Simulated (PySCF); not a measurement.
**C6H9FSi: density, localisation and related maps**

```json
{"atom": "C", "x (Å)": "0.9480", "y (Å)": "2.1902", "z (Å)": "0.9761"}
{"atom": "C", "x (Å)": "0.9083", "y (Å)": "1.2033", "z (Å)": "0.3002"}
{"atom": "C", "x (Å)": "0.8644", "y (Å)": "0.0035", "z (Å)": "-0.5158"}
{"atom": "C", "x (Å)": "1.8232", "y (Å)": "-1.0448", "z (Å)": "0.0575"}
{"atom": "C", "x (Å)": "-0.5483", "y (Å)": "-0.5516", "z (Å)": "-0.6005"}
{"atom": "C", "x (Å)": "-1.7040", "y (Å)": "0.4561", "z (Å)": "-0.8578"}
{"atom": "Si", "x (Å)": "-1.7993", "y (Å)": "-0.4218", "z (Å)": "0.7932"}
{"atom": "F", "x (Å)": "-2.8707", "y (Å)": "-1.6301", "z (Å)": "0.8962"}
{"atom": "H", "x (Å)": "0.9898", "y (Å)": "3.0582", "z (Å)": "1.5638"}
{"atom": "H", "x (Å)": "1.1994", "y (Å)": "0.2753", "z (Å)": "-1.5277"}
{"atom": "H", "x (Å)": "1.5040", "y (Å)": "-1.3311", "z (Å)": "1.0577"}
{"atom": "H", "x (Å)": "2.8350", "y (Å)": "-0.6490", "z (Å)": "0.1139"}
{"atom": "H", "x (Å)": "1.8288", "y (Å)": "-1.9318", "z (Å)": "-0.5726"}
{"atom": "H", "x (Å)": "-0.5806", "y (Å)": "-1.4303", "z (Å)": "-1.2400"}
{"atom": "H", "x (Å)": "-1.3992", "y (Å)": "1.4924", "z (Å)": "-0.9013"}
{"atom": "H", "x (Å)": "-2.3797", "y (Å)": "0.2071", "z (Å)": "-1.6655"}
{"atom": "H", "x (Å)": "-1.6263", "y (Å)": "0.1163", "z (Å)": "2.1126"}
```

Geometry: GFN2-xTB.

These are results of B3LYP/def2-SVPD, SCF density, gas phase in PySCF 2.14.0, not measurements.

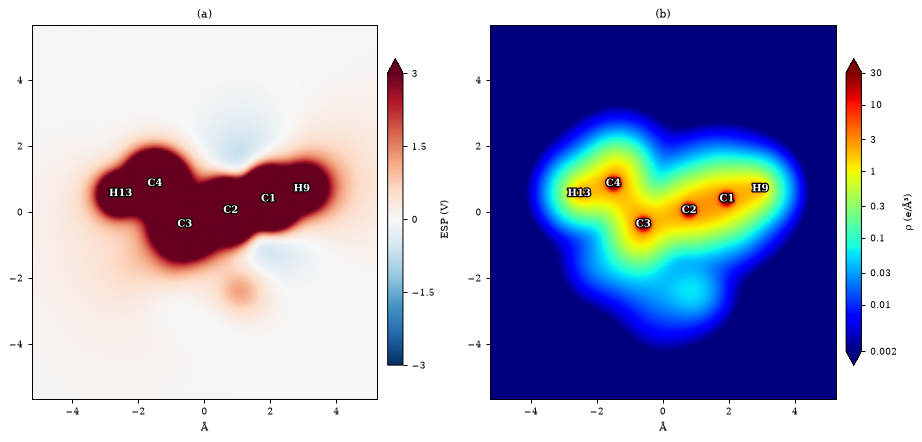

Figure 1. (a) electrostatic potential; (b) total electron density on the plane of atoms C2, C3 and C4.

### What does the map show?

- Atoms in the plane: C and H.
- C–C (1.20 Å): the density is about 2.7 e/Å³ at the midpoint.
- C–H (1.05 Å): ρ at the midpoint is about 2.1 e/Å³.
- In this plane, outside the dense part of the molecule, the potential is most negative (−0.7 V) near C1.

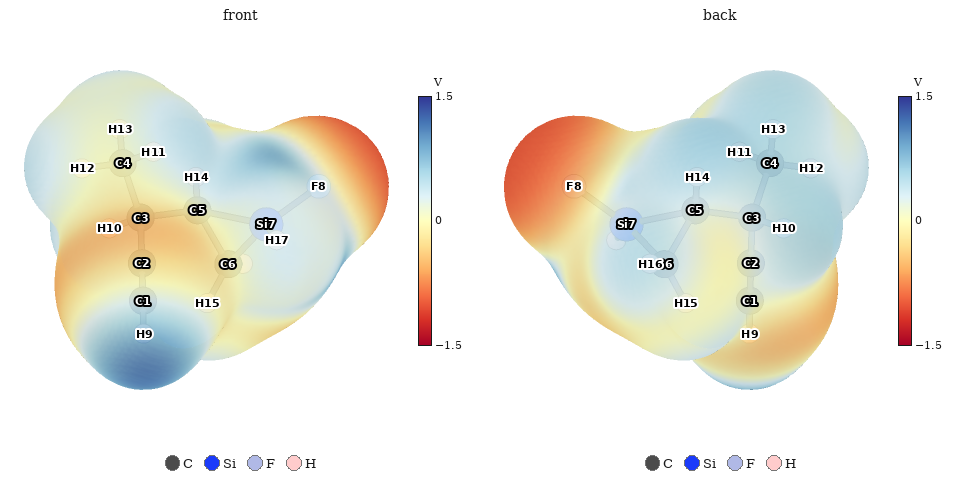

Figure 2. The electrostatic potential painted on the density surface at 0.001 e/bohr³, seen from the front and from behind; the colour scale runs from red (negative) to blue (positive).

### Which sites attract a positive test charge, and which a negative one?

A positive charge is drawn to the negative regions and a negative charge to the positive ones. The most negative region (about −1.0 V, or −23 kcal/mol for a unit charge) lies over F8, the most positive (about +1.2 V, or +28 kcal/mol for a unit charge) over H9.

### What dipole moment does the calculation give?

Its dipole moment is 1.45 D.

The TDDFT B3LYP/def2-SVPD run behind this (17 atoms in its input) took 70 s (wall time) on one thread of Arm Neoverse V1, with a peak memory of 0.97 GiB. The host was shared with other jobs, which can slow a run.
